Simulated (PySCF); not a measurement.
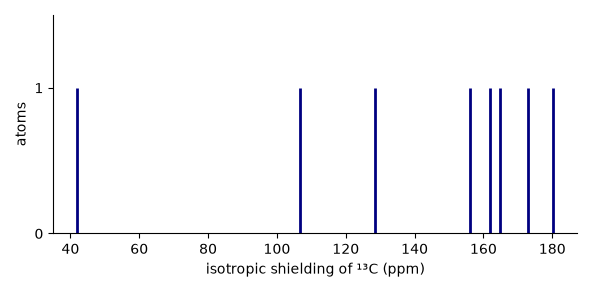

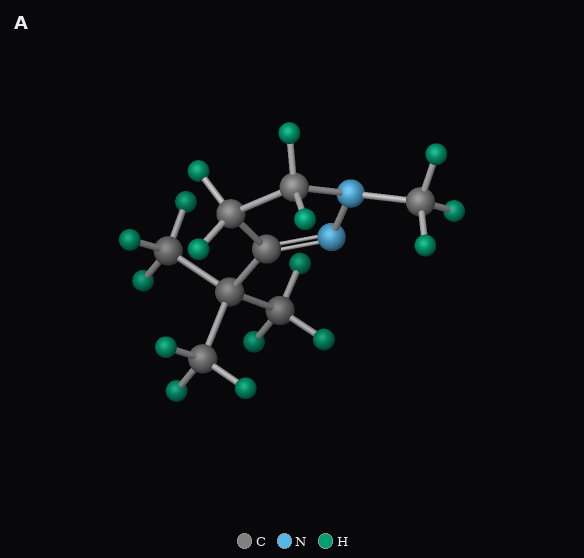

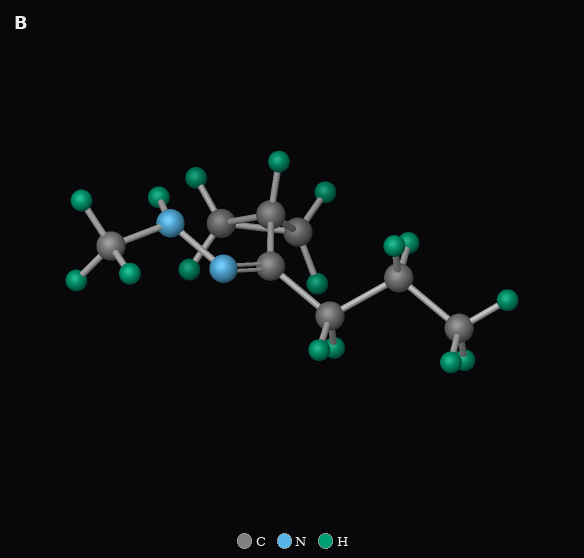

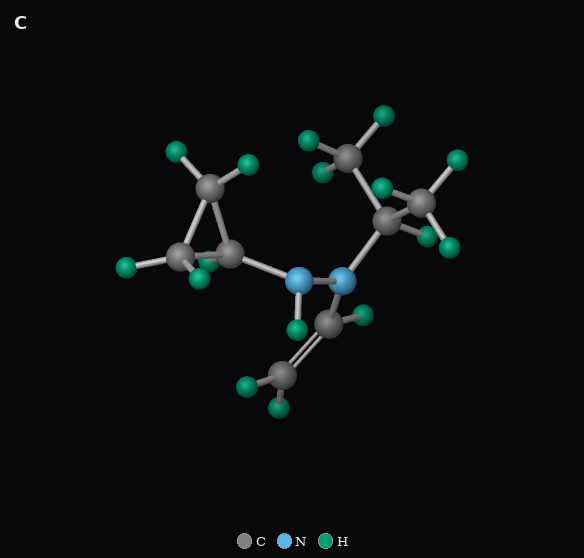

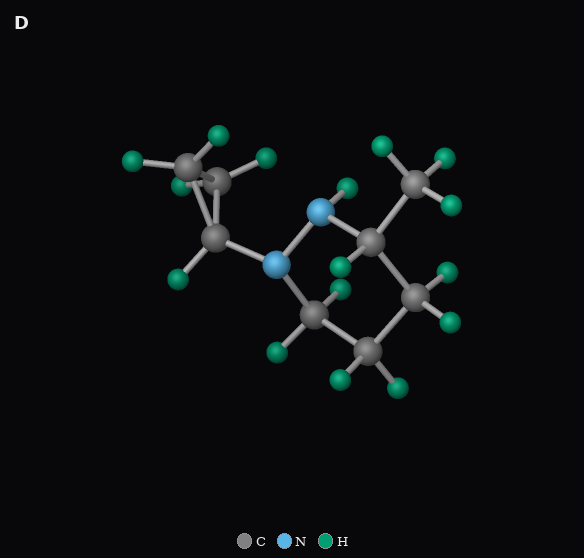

The sticks are computed shieldings of one of the molecules, for one fixed geometry (GFN2-xTB) with near-equal lines merged to their mean. Low shielding means a high chemical shift. Method: GIAO PBE0/pcSseg-1 NMR shielding, non-relativistic, gas phase (PySCF 2.14.0).

**Which molecule gives this pattern?**

C, `C=CN(NC1CC1)C(C)C`. Its 8 C atoms give lines at 41.9, 106.6, 128.4, 156.0, 162.0, 164.8, 172.9, 180.3 ppm.

Cost: 4 timed runs behind this (PBE0/pcSseg-1 NMR shielding; inputs of 26 atoms) took 2.8 to 3.2 min of wall time each, on one thread (processor not recorded).
